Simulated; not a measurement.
# InTe2 (built on the sites of a database entry of BiO2): phonons and vibrational spectra, part 2 of 2

Task: relax InTe2 (built on the sites of a database entry of BiO2), then find its harmonic phonons.

DFT PBE+D3(BJ), scalar-relativistic, plane waves, PAW.

So far. Step 4 (Relaxing to small forces for the phonons): The forces vanish by symmetry and the pressure is 0.002 GPa, within the tolerances set. The cell now holds 31.75 Å³/atom. Step 5 (Zone-centre response): Before it was imposed, the acoustic sum rule was missed by 2.6e-5 eV/Å². Small misses are needed for a sound result but don't prove that mesh and cutoff are converged. The lowest optical mode is real, 38.9 cm⁻¹. The relaxed cell has a = 7.249 Å (conventional setting).

The structure was built from a prototype and need not be the compound's stable phase.

## 6. Phonons on a q mesh

Stability and thermal properties need the whole zone. Linear response on a 4×4×4 q mesh gives force constants as far as a supercell of that size would.

The input, input.yaml:

```yaml
crystal:
  lattice:
    - [0.0, 3.6246535423, 3.6246535423]
    - [3.6246535423, 0.0, 3.6246535423]
    - [3.6246535423, 3.6246535423, 0.0]
  atoms:
    - { symbol: In, position: [0.0, 0.0, 0.0] }
    - { symbol: Te, position: [0.75, 0.75, 0.75] }
    - { symbol: Te, position: [0.25, 0.25, 0.25] }
kpoints:
  mp_grid: { grid: [12, 12, 12] }
hamiltonian:
  xc: pbe
  dispersion: d3bj
scf:
  occupations: { method: methfessel_paxton, width: 0.2 }
output:
  eigenvalues: true
phonons:
  method: dfpt
  qmesh: [4, 4, 4]
  temperatures: { t_max: 1000, t_step: 50 }
  qpath:
    path:
      - [[0.0, 0.0, 0.0], [0.5, 0.0, 0.5], [0.625, 0.25, 0.625]]
      - [[0.375, 0.375, 0.75], [0.0, 0.0, 0.0], [0.5, 0.5, 0.5], [0.5, 0.25, 0.75], [0.5, 0.0, 0.5]]
    npoints: 10
```

Started as:

```sh
> dft run input.yaml --threads 8 --pin off --max-ram 14336MiB --backend cpu --events-out ev --progress --plain --runs-dir out
```

Numbers of over 12 decimals in the logs are rounded to 6 here.

Log:

```text
[...]
Crystal: 3 atoms, lattice volume = 95.242 Å³
Basis set: ecut = 420 eV, 1837 PW (Γ), exchange–correlation on 72×72×72 points (8 copies of the dense FFT grid, shifted against one another)
Bands: 27, of which v1, the nominal top of the filled ones, is band 23 counted from 1 (22 counted from 0)
Symmetry: 48 space group operations
k-points: 72 of 1728
[...]
SCF iter   1: F=—  HF=-19558.434355 eV  |F-HF|=—  |Δ(HF+E_count)|=         —  Δρ=2.27e-3  dr2=1.13e-2  ethr=1.77e-3  ⟨swp⟩=5.9  Hψ=8157  notcnv=0
[...]
SCF iter   9: F=-19558.430834 eV  HF=-19558.430834 eV  |F-HF|=3.64e-12  |Δ(HF+E_count)|=  9.82e-11  S|Δr|=    0.00e0  Δρ=3.37e-8  dr2=9.62e-13  ethr=1.00e-12  ⟨swp⟩=5.2  Hψ=10462  notcnv=0
SCF 1 converged in 9 iterations: F = -19558.430834 eV  dr2 = 9.62e-13
[...]
phonons: the bands overlap, so this run is a metal and interpolates without the dipole-dipole term. If the crystal is really an insulator or semiconductor, its LO-TO splitting is missing
NSCF: frozen V_eff on 72 k-points
[...]
DFPT response loops at q = (0, 0, 0) (fractional): preconditioner auto → Kerker (q_TF=auto, 2.408 Å⁻¹) (partly filled bands, converged f_vac=0.066); β = 1.00, the filter's whole step (`scf.mixing.beta` (0.50) is not read by the response loops under this deck's `scf.mixing.preconditioner`; to damp them name `kerker` or `kerker_dos`, under which they read `scf.mixing.beta`, and type it under 1.00, their step now; both keys bind the ground state too); Broyden in place of MSR1
[...]
SCF converged after 9 iterations
[...]
Free energy (F): -19558.430834 eV
[...]
Internal energy: -19558.429184 eV  (E = F + TS)
E sigma→0 (E₀):  -19558.430421 eV
Entropy (-TS):   -0.001650 eV (-0.550 meV/atom)
Fermi energy:    8.902955 eV
[...]
--- Band table (eV; the first three rows and the last of 72) ---
  k-point 0: bands = [... 19 lower, 6.1193, 6.7689, 7.8458, 7.8458, 7.8458, 10.8389, 10.8389, 10.8389]
  k-point 1: bands = [... 19 lower, 6.1009, 6.4431, 7.7893, 7.7893, 8.4478, 10.8991, 10.9108, 10.9108]
  k-point 2: bands = [... 19 lower, 6.0577, 6.3695, 7.6280, 7.6280, 9.2466, 11.1505, 11.1505, 11.2609]
  k-point 71: bands = [... 19 lower, 6.4200, 6.4200, 9.0157, 9.7319, 9.7320, 11.9101, 13.7801, 13.7801]
--- Phonons (Γ-DFPT): 2 representative perturbations + reference (Σ response iterations 6) ---
  ASR residual: 2.623e-5 → 0.000e0 eV/Å²; symmetrization residual: 4.963e-5 eV/Å²
[...]
ASR residual per site (eV/Å²): 2.62e-5 2.17e-5 2.17e-5
  Γ frequencies (cm⁻¹): 0.00 0.00 0.00 38.93 38.93 38.93 88.92 88.92 88.92
--- Phonons (arbitrary-q DFPT): 8 irreducible q on the 4×4×4 mesh ---
  q = [0.0000, 0.0000, 0.0000] (star 1, of the zone-centre solve; hermiticity 4.31e-5, symmetrization 8.89e-12): -0.00 -0.00 -0.00 38.93 38.93 38.93 88.92 88.92 88.92
  q = [0.0000, 0.0000, 0.2500] (star 8, 2 solved perturbations on 936 of 1728 k-point pairs; hermiticity 2.22e-5, symmetrization 1.31e-11): -38.20 -38.20 -28.92 31.03 49.92 49.92 84.12 87.66 87.66
[...]
q = [0.0000, 0.2500, 0.2500] (star 6, 4 solved perturbations in 1608 linear systems a pass and spin channel, the states on 510 of 1728 k-point pairs; hermiticity 2.50e-5, symmetrization 6.90e-13): -68.61 -26.62 -26.62 14.57 47.78 47.78 77.91 97.75 97.75
[...]
sum rule: each row above includes the acoustic sum rule's correction from the zone centre's row sums; it moved no ω² by more than (0.25 cm⁻¹)²
  mesh force constants: q→R imaginary residual 8.84e-18; ASR residual 2.623e-5 → 0.000e0 eV/Å²; symmetrization residual 1.776e-15 eV/Å²
  interpolated dispersion: 62 rows × 9 modes
  density of states and harmonic sums: on the 16×16×16 q-mesh, interpolated from the force constants of a 4×4×4 supercell (no non-analytic term)
  largest difference from the sums on the solved wave vectors: F 2.76e-2 eV, S 3.41e-5 and C_V 6.48e-6 eV/K
  zero-point energy: 0.021324 eV/cell   skipped modes (ω ≤ 0): 592, of them read as no rigid motion or as one in doubt: 589 (4.205e0 modes/cell left out, lowest -89.68 cm⁻¹)   left out of the sums: 4.67e-1 of the cell's modes: C_V's classical limit lies that fraction below 3 k_B per atom; for a crystal, a wire or a layer, F and S can be off by more, and a phonons.interpolated_qmesh denser along its periods is the remedy for the sampling
```

It took 6.9 min on 8 threads of Intel Xeon Platinum 8488C (Sapphire Rapids), shared host; peak memory 8.1 GiB; 51 min of CPU time.

Numbers from this step:

- sum-rule residual before enforcement: 2.62e-5 eV/Å²
- lowest frequency on the path: -89.70 cm⁻¹
- highest frequency on the path or at a solved wavevector: 103.2 cm⁻¹
- lowest mode on the q mesh (acoustic modes at Γ apart): -89.16 cm⁻¹

Frequencies (cm⁻¹) solved at each irreducible wavevector; negative means imaginary. Frequencies by wavevector, by row:

```csv
q in reciprocal lattice units,star,mode 1,mode 2,mode 3,mode 4,mode 5,mode 6,mode 7,mode 8,mode 9
0 0 0,1,0,0,0,38.9,38.9,38.9,88.9,88.9,88.9
0 0 0.25,8,-38.2,-38.2,-28.9,31,49.9,49.9,84.1,87.7,87.7
0 0 -0.5,4,-64.5,-41.6,-41.6,-36.4,42,42,88,88,89.5
0 0.25 0.25,6,-68.6,-26.6,-26.6,14.6,47.8,47.8,77.9,97.8,97.8
0 0.25 -0.5,24,-83,-56.3,-48.7,-18.3,-14.8,44.3,85.1,95.9,98.3
0 0.25 -0.25,12,-53.5,-48.1,-44.5,-37.9,20.7,40.2,86.2,89.7,94.3
0 -0.5 -0.5,3,-89.2,-62,-62,-31.3,-31.3,60.5,75.3,103.1,103.1
0.25 -0.5 -0.25,6,-81.7,-70,-51.8,-51.8,-32.6,57.9,85.8,85.8,103.2
```

Interpolated from a 4×4×4 q mesh. The phonon branches at the labelled points (cm⁻¹):

```
    point  branch 1  branch 2  branch 3  branch 4  branch 5  branch 6  branch 7  branch 8  branch 9
        Γ         0         0         0        39        39        39        89        89        89
        X       -89       -62       -62       -31       -31        60        75       103       103
        U       -85       -63       -57       -38       -34        55        82        98        99
jump to K       -85       -63       -57       -38       -34        55        82        98        99
        Γ         0         0         0        39        39        39        89        89        89
        L       -64       -42       -42       -36        42        42        88        88        90
        W       -82       -70       -52       -52       -33        58        86        86       103
        X       -89       -62       -62       -31       -31        60        75       103       103
```

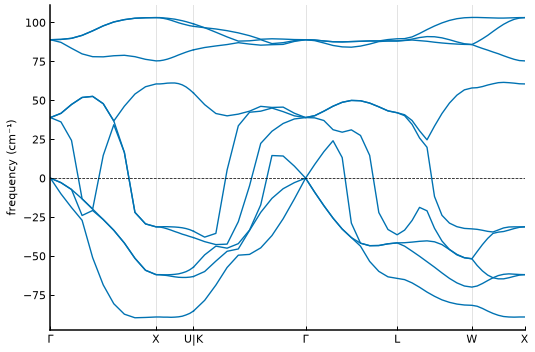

Phonon branches along the path.

The phonon density of states has structure finer than the step of the table below, so its rows give means over 10 cm⁻¹, whole bins alone (the curve runs from -89 to 103 cm⁻¹). Peaks (cm⁻¹: height): -43.0: 0.111, -31.0: 0.0906, 41.0: 0.0881, 87.0: 0.222.

Tetrahedra on a 16×16×16 mesh, mean over bins of 2 cm-1. Interpolated from a 4×4×4 q mesh. Table of phonon density of states by wavenumber; means over each step:

```
wavenumber (cm⁻¹)  phonon density of states (1/cm⁻¹/cell)
              -80                                  0.0304
              -70                                  0.0257
              -60                                  0.0599
              -50                                  0.0741
              -40                                  0.0780
              -30                                  0.0753
              -20                                  0.0399
              -10                                  0.0166
                0                                  0.0108
               10                                  0.0125
               20                                  0.0135
               30                                  0.0199
               40                                  0.0634
               50                                  0.0533
               60                                  0.0117
               70                                  2.6e-5
               80                                  0.0474
               90                                   0.165
```

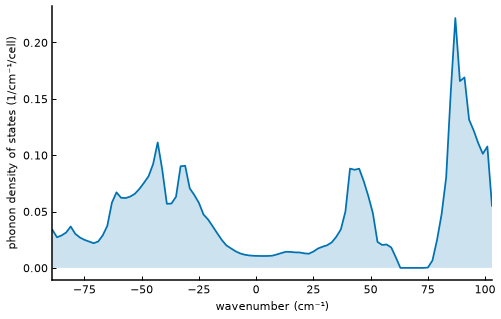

Phonon density of states against wavenumber.

The partial phonon density of states has structure finer than the step of the table below, so its rows give means over 10 cm⁻¹, whole bins alone (the curve runs from -99.7 to 116 cm⁻¹). Peaks (cm⁻¹: height): In -31.8: 0.0292, 42.8: 0.0194, 87.6: 0.136; Te -82.1: 0.0325, -44.0: 0.0774, -33.2: 0.0602, 23.8: 0.0168, 44.2: 0.0678, 91.7: 0.0548.

Phonopy on the run's constants, 13x13x13 mesh, Gaussian sigma 2.0 cm-1. Interpolated from a 4×4×4 q mesh. Partial phonon density of states against wavenumber; means over each step; values in 1/cm⁻¹/cell:

```
wavenumber (cm⁻¹)       In       Te
              -90   1.4e-4   0.0159
              -80   9.6e-4   0.0285
              -70  0.00175   0.0260
              -60  0.00439   0.0548
              -50   0.0110   0.0635
              -40   0.0180   0.0607
              -30   0.0233   0.0518
              -20  0.00960   0.0292
              -10  0.00369   0.0122
                0   8.0e-4  0.00510
               10  0.00207   0.0114
               20  0.00311   0.0135
               30  0.00346   0.0168
               40   0.0132   0.0492
               50  0.00790   0.0455
               60   6.2e-4   0.0121
               70   4.6e-4   1.1e-4
               80   0.0422   0.0105
               90    0.107   0.0508
              100   0.0450   0.0412
              110  0.00122  0.00127
```

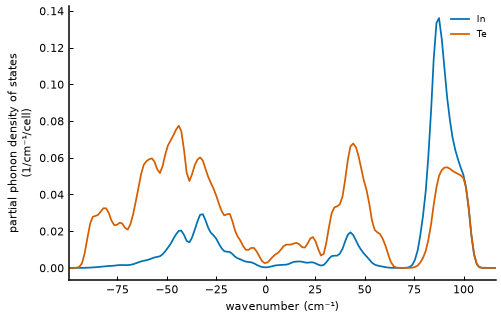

Partial phonon density of states, plotted against wavenumber.

Symmetry leaves 8 wavevectors to solve. The lowest mode among them, the acoustic zeros apart, lies at q = (0, -0.5, -0.5) and is imaginary, 89.2i cm⁻¹, so the energy falls along it.

## 7. Isotope substitution, element In, natural mass 114.818 amu

An isotope changes the mass and not the force constants, so no new electronic calculation is needed; the shifts show which modes move this element.

The same force constants with the mass of In changed from 114.818 to 112.904 u (phonopy, no LO-TO term). Both lists are sorted by frequency; levels can cross, so a row need not hold one and the same mode. Modes under 3 cm⁻¹ are left out. Isotope shifts, by row:

| q | rank | natural mass (cm⁻¹) | changed mass (cm⁻¹) |
| --- | --- | --- | --- |
| 0 0 0 | 4 | 38.93 | 38.93 |
| 0 0 0 | 5 | 38.93 | 38.93 |
| 0 0 0 | 6 | 38.93 | 38.93 |
| 0 0 0 | 7 | 88.92 | 89.43 |
| 0 0 0 | 8 | 88.92 | 89.43 |
| 0 0 0 | 9 | 88.92 | 89.43 |
| 0 0 0.25 | 1 | -38.2 | -38.28 |
| 0 0 0.25 | 2 | -38.2 | -38.28 |
| 0 0 0.25 | 3 | -28.92 | -28.94 |
| 0 0 0.25 | 4 | 31.03 | 31.08 |
| 0 0 0.25 | 5 | 49.92 | 49.96 |
| 0 0 0.25 | 6 | 49.92 | 49.96 |
| 0 0 0.25 | 7 | 84.12 | 84.63 |
| 0 0 0.25 | 8 | 87.66 | 88.15 |
| 0 0 0.25 | 9 | 87.66 | 88.15 |
| 0 0 -0.5 | 1 | -64.45 | -64.52 |
| 0 0 -0.5 | 2 | -41.62 | -41.72 |
| 0 0 -0.5 | 3 | -41.62 | -41.72 |
| 0 0 -0.5 | 4 | -36.38 | -36.38 |
| 0 0 -0.5 | 5 | 41.99 | 41.99 |
| 0 0 -0.5 | 6 | 41.99 | 41.99 |
| 0 0 -0.5 | 7 | 88.05 | 88.57 |
| 0 0 -0.5 | 8 | 88.05 | 88.57 |
| 0 0 -0.5 | 9 | 89.48 | 90.14 |
| 0 0.25 0.25 | 1 | -68.61 | -68.61 |
| 0 0.25 0.25 | 2 | -26.62 | -26.69 |
| 0 0.25 0.25 | 3 | -26.62 | -26.69 |
| 0 0.25 0.25 | 4 | 14.57 | 14.59 |
| 0 0.25 0.25 | 5 | 47.78 | 47.87 |
| 0 0.25 0.25 | 6 | 47.78 | 47.87 |
| 0 0.25 0.25 | 7 | 77.91 | 78.49 |
| 0 0.25 0.25 | 8 | 97.75 | 98.15 |
| 0 0.25 0.25 | 9 | 97.75 | 98.15 |

A mode of this element alone would shift by +0.84 %. The highest zone-centre frequency without the field goes from 88.9 to 89.4 cm⁻¹ (+0.6 %). The product of the frequency ratios over all optical modes at Γ is 1.017; the product rule, (m/m′)^(3k/2) (M′/M)^(3/2) with k = 1 such atoms and M the mass of the cell, gives 1.018.

## 8. Isotope substitution, element Te, natural mass 127.6 amu

The same for Te, from 127.60 to 129.91 u.

The same force constants with the mass of Te changed from 127.600 to 129.906 u (phonopy, no LO-TO term). Both lists are sorted by frequency; levels can cross, so a row need not hold one and the same mode. Modes under 3 cm⁻¹ are left out. Isotope shifts, by row:

```csv
q,rank,natural mass (cm⁻¹),changed mass (cm⁻¹)
0 0 0,4,38.93,38.58
0 0 0,5,38.93,38.58
0 0 0,6,38.93,38.58
0 0 0,7,88.92,88.67
0 0 0,8,88.92,88.67
0 0 0,9,88.92,88.67
0 0 0.25,1,-38.2,-37.94
0 0 0.25,2,-38.2,-37.94
0 0 0.25,3,-28.92,-28.68
0 0 0.25,4,31.03,30.81
0 0 0.25,5,49.92,49.52
0 0 0.25,6,49.92,49.52
0 0 0.25,7,84.12,83.91
0 0 0.25,8,87.66,87.4
0 0 0.25,9,87.66,87.4
0 0 -0.5,1,-64.45,-63.95
0 0 -0.5,2,-41.62,-41.36
0 0 -0.5,3,-41.62,-41.36
0 0 -0.5,4,-36.38,-36.05
0 0 -0.5,5,41.99,41.62
0 0 -0.5,6,41.99,41.62
0 0 -0.5,7,88.05,87.81
0 0 -0.5,8,88.05,87.81
0 0 -0.5,9,89.48,89.38
0 0.25 0.25,1,-68.61,-68
0 0.25 0.25,2,-26.62,-26.46
0 0.25 0.25,3,-26.62,-26.46
0 0.25 0.25,4,14.57,14.46
0 0.25 0.25,5,47.78,47.45
0 0.25 0.25,6,47.78,47.45
0 0.25 0.25,7,77.91,77.82
0 0.25 0.25,8,97.75,97.31
0 0.25 0.25,9,97.75,97.31
```

A mode of this element alone would shift by -0.89 %. The highest zone-centre frequency without the field goes from 88.9 to 88.7 cm⁻¹ (-0.3 %). The product of the frequency ratios over all optical modes at Γ is 0.965; the product rule, (m/m′)^(3k/2) (M′/M)^(3/2) with k = 2 such atoms and M the mass of the cell, gives 0.965.

## 9. Summary of results

| Quantity | Value |
| --- | --- |
| space group after relaxation (within 0.01 Å) | Fm-3m |
| volume per atom | 31.7 Å³ |
| electronic character | no gap on this mesh |
| highest optical mode at the zone centre (no LO-TO term) | 88.9 cm⁻¹ |
| lowest optical zone-centre mode | 38.9 cm⁻¹ |
| lowest mode on the q mesh (acoustic modes at Γ apart) | -89.2 cm⁻¹ |
| highest frequency on the path or at a solved wavevector | 103 cm⁻¹ |
| imaginary modes on the 4×4×4 q mesh | yes |

What this shows: Modes are clearly imaginary (beyond 10i cm⁻¹) at 7 of the 8 irreducible wavevectors, most at q = (0, -0.5, -0.5) (89.2i cm⁻¹), so this structure is not a minimum of the energy. The optical modes at Γ span 39 to 89 cm⁻¹. The highest mode in this list at Γ, 88.9 cm⁻¹, has its largest share on In (69 % of the kinetic energy). With no gap, or one that is small against the smearing, the frequencies hang on the k mesh and the smearing, most of all near Kohn anomalies. The phonon runs are without spin polarisation, although the cell has an odd electron count. Spin-orbit coupling is left out, which can matter for the heavy elements here. In the phonons the program treats the change of the C6 weights of the dispersion term with coordination only in part. The starting cell was built on a prototype and not taken from a measurement, so the phase need not exist. These are harmonic frequencies at zero temperature: anharmonic shifts, linewidths and thermal expansion are left out.

[Logs are printed without paths, hosts, clocks, repeated set-up lines and the standing remarks that a program may print on its own settings, such as how far it seeks lower states.]

[Hosts, paths, dates, database ids (printed as entryN), source tags and the programs' standing remarks are cut or masked in the printed files.]
